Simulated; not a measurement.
A series of calculations on SiH3OF and related structures

Part 1: Relaxation

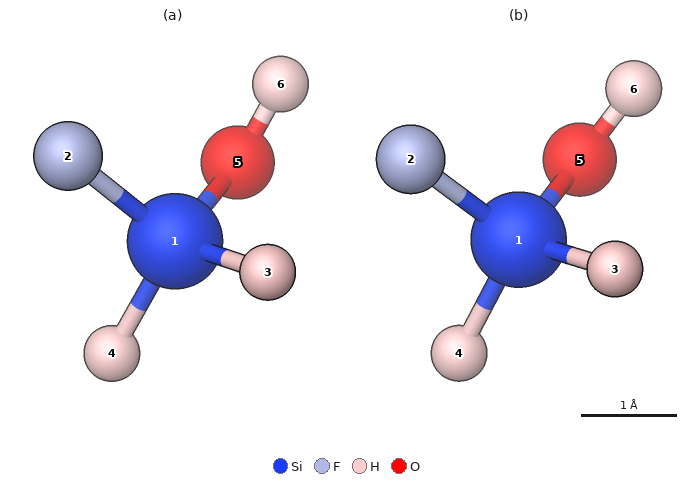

The structure of SiH3OF before (left) and after (right) a relaxation, at one scale.

The picture is a ball-and-stick view, seen from a free direction.

Level of theory: RKS PBE0-D4/def2-TZVP. (force threshold 0.005 eV/Å; at most 200 steps)

Question: Summarise the run.

Answer: The energy falls by 0.21 kcal/mol in 6 geometry steps. The largest force component goes from 0.56 to 0.0012 eV/Å. The atom that moves furthest after the best rigid fit is H6 (0.090 Å). By element the largest moves are H 0.090 Å, F 0.055 Å, O 0.051 Å, Si 0.032 Å. Among the contacts that change: Si1–F2 1.611 → 1.596 Å, Si1–O5 1.624 → 1.630 Å.

Part 2: Relaxation

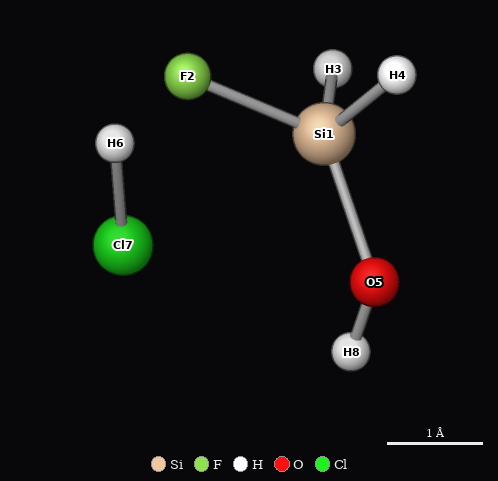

SiH4OClF (started from a transition state, displaced along its imaginary mode), before the relaxation. Style: ball-and-stick. Shown at a tilt.

All numbers below come from RKS PBE0-D4/def2-TZVP.

Input file:
```yaml
crystal:
  periodic: [false, false, false]
  atoms:
    - {symbol: Si, position_ang: [-0.467969, -0.474697, 0.032298]}
    - {symbol: F, position_ang: [0.957956, -1.008261, 0.773673]}
    - {symbol: H, position_ang: [-0.332168, -0.960464, -1.340693]}
    - {symbol: H, position_ang: [-1.258475, -1.340390, 0.937248]}
    - {symbol: O, position_ang: [-1.202229, 0.981250, 0.267611]}
    - {symbol: H, position_ang: [1.713780, -0.096894, 0.104532]}
    - {symbol: Cl, position_ang: [1.586834, 1.089242, -0.661434]}
    - {symbol: H, position_ang: [-0.997629, 1.810114, -0.113235]}
basis:
  gaussian: {orbitals: def2-TZVP}
hamiltonian: {xc: pbe0, dispersion: d4}
relax: {f_tol: 0.005, max_steps: 200}
```

Launched with:
```bash
dft run in.yaml --threads 4 --pin off --events-out ev --progress --plain --max-ram 9574MiB
```

Q: Predict the outcome.

A: The energy falls by 1.090 eV in 13 accepted moves (14 points after the start). The largest force component goes from 2 to 0.0016 eV/Å. The line search rejected the trial step at point 5 of the run, counted from 0. The atom that moves furthest after the best rigid fit is Cl7 (0.73 Å). By element the largest moves are Cl 0.73 Å, H 0.71 Å, Si 0.41 Å, F 0.25 Å, O 0.18 Å. Among the contacts that change: Si1–Cl7 2.674 → 3.782 Å, F2–H6 1.360 → 2.132 Å, H6–Cl7 1.418 → 1.286 Å, Si1–F2 1.693 → 1.611 Å. Among the angles between lasting bonds that change: F2–Si1–H4 89.9° → 107.9°, F2–Si1–O5 126.2° → 109.8°, Si1–O5–H8 128.9° → 118.1°.

History of the run:

| step | E − E(0), eV | largest force component, eV/Å | note |
| --- | --- | --- | --- |
| 0 | 0.0000 | 2.0095 |  |
| 1 | -0.3718 | 1.3503 |  |
| 2 | -0.7131 | 1.5205 |  |
| 3 | -0.9407 | 1.2654 |  |
| 4 | -1.0444 | 0.7345 |  |
| 5 | -0.9585 | 2.1220 | rejected |
| 6 | -1.0764 | 0.0904 |  |
| 7 | -1.0808 | 0.0800 |  |
| 8 | -1.0877 | 0.1035 |  |
| 9 | -1.0889 | 0.0868 |  |
| 10 | -1.0895 | 0.0657 |  |
| 11 | -1.0897 | 0.0528 |  |
| 12 | -1.0901 | 0.0324 |  |
| 13 | -1.0901 | 0.0264 |  |
| 14 | -1.0902 | 0.0016 |  |

Final geometry:

```xyz
8

Si   -0.7566   -0.7409    0.1334
F     0.7346   -1.0303    0.6709
H    -0.7508   -1.1836   -1.2788
H    -1.6982   -1.4880    0.9860
O    -1.1068    0.8361    0.3011
H     2.0398    0.5285    0.0286
Cl    2.0987    1.6049   -0.6729
H    -0.5607    1.4732   -0.1682
```

The end point in the same view:

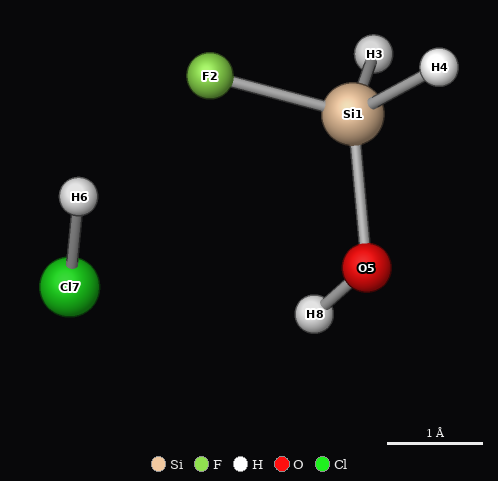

Part 3: Reaction

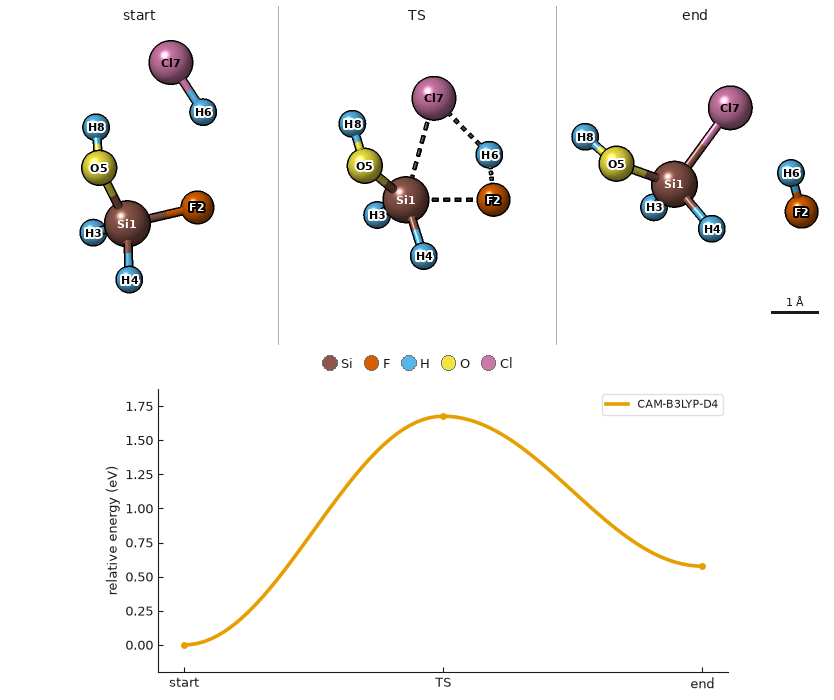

A reaction step of SiH₄OClF, with its energy diagram. A ball-and-stick model, seen from a free direction. Dashed sticks mark bonds that form or break.

Stationary points at PBE0-D4/def2-TZVP, single-point energies with CAM-B3LYP-D4 (def2-TZVPP where no basis is named). The energies are electronic, without zero-point or thermal terms, and both ends are the minima reached downhill from the saddle, with any fragments still in contact.

Q: Describe the step and its energetics.

A: Counted by bonded pieces, the start holds HCl + SiH₃OF and the end holds HF + SiH₃ClO. From the start over the saddle to the end, bonds form: Si1–Cl7 (3.78 → 2.43 → 2.08 Å), F2–H6 (2.13 → 1.03 → 0.93 Å). Bonds break: Si1–F2 (1.61 → 1.96 → 3.41 Å), H6–Cl7 (1.29 → 1.70 → 2.26 Å). The saddle has one imaginary mode, 298i cm⁻¹. With CAM-B3LYP-D4 the barrier is 1.68 eV from the start and 1.10 eV from the end, and the end lies 0.58 eV above the start.

Part 4: Reaction

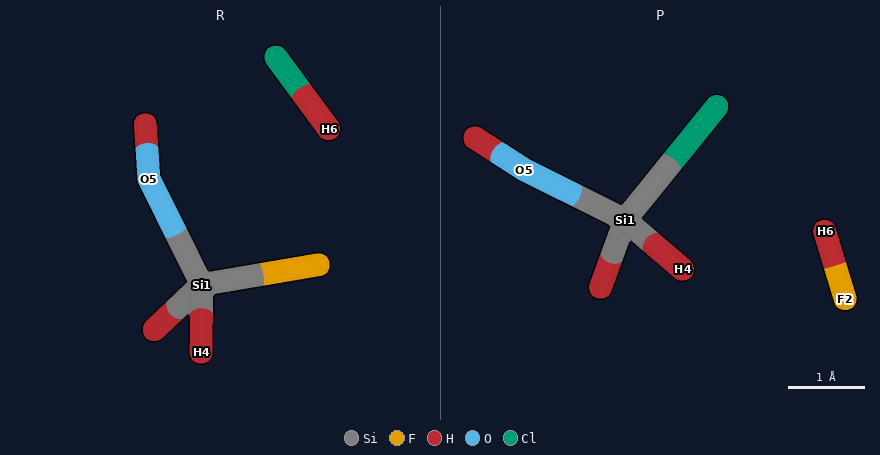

Reactant (R) and product (P) of one elementary step of SiH$_{4}$OClF. The picture is a stick view, seen at a tilt.

Stationary points at PBE0-D4/def2-TZVP, single-point energies with wB97X-V (def2-TZVPP where no basis is named). The energies are electronic, without zero-point or thermal terms, and both ends are the minima reached downhill from the saddle, with any fragments still in contact.

R:
```xyz
8

Si   -0.7614   -0.7380    0.1213
F     0.7251   -1.0414    0.6640
H    -0.7501   -1.1658   -1.2954
H    -1.7119   -1.4888    0.9607
O    -1.1038    0.8391    0.3038
H     2.0426    0.5167    0.0455
Cl    2.1113    1.6001   -0.6442
H    -0.5516    1.4780   -0.1557
```

P:
```xyz
8

Si   -0.5952    0.1295    0.0272
F     2.1134   -1.9279    0.2733
H    -0.4829   -0.6717   -1.2091
H    -0.8341   -0.6628    1.2432
O    -1.7802    1.2449   -0.0524
H     2.1568   -1.0003    0.2926
Cl    1.2510    1.0668    0.2419
H    -1.8287    1.8214   -0.8166
```

**What is the transition state like, and how high is the barrier?**

Counted by bonded pieces, R holds HCl + SiH₃OF and P holds HF + SiH₃ClO. From R over the saddle to P, bonds form: Si1–Cl7 (3.78 → 2.43 → 2.08 Å), F2–H6 (2.13 → 1.03 → 0.93 Å). Bonds break: Si1–F2 (1.61 → 1.96 → 3.41 Å), H6–Cl7 (1.29 → 1.70 → 2.26 Å). The saddle has one imaginary mode, 298i cm⁻¹. With wB97X-V the barrier is 1.62 eV from R and 1.12 eV from P, and P lies 0.51 eV above R.

Saddle geometry:

```xyz
8

Si   -0.4540   -0.3319   -0.0283
F     1.1851   -1.0857    0.7296
H    -0.4104   -0.9221   -1.3758
H    -1.1074   -1.2341    0.9397
O    -1.3459    1.0068    0.2372
H     1.7302   -0.3270    0.2963
Cl    1.4401    1.0774   -0.6213
H    -1.0375    1.8165   -0.1774
```

The saddle point in the same view, with dashed sticks for the bonds that form or break:

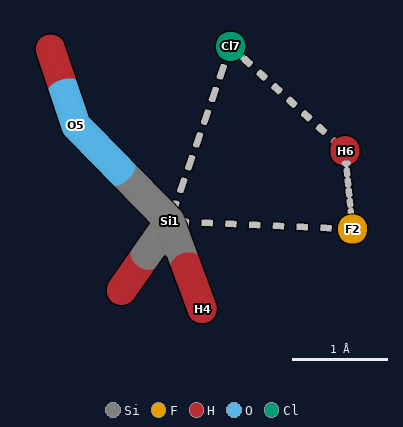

Wall-clock times: CAM-B3LYP-D4/def2-TZVPP (3 runs, 8 atoms), 2 to 2.5 s each; wB97X-V/def2-TZVPP (3 runs, 8 atoms), 4.8 to 5.5 s each; PBE0-D4/def2-TZVP relaxation (6 atoms), 7 s; PBE0-D4/def2-TZVP (8 atoms), 33 s; PBE0-D4/def2-TZVP vibrational analysis (3 runs, 8 atoms), 61 to 67 s each. They ran on 4 threads of Arm Neoverse V1. The times give a sense of scale, and aren't a controlled comparison. The hosts were shared with other jobs. The program was a development build.
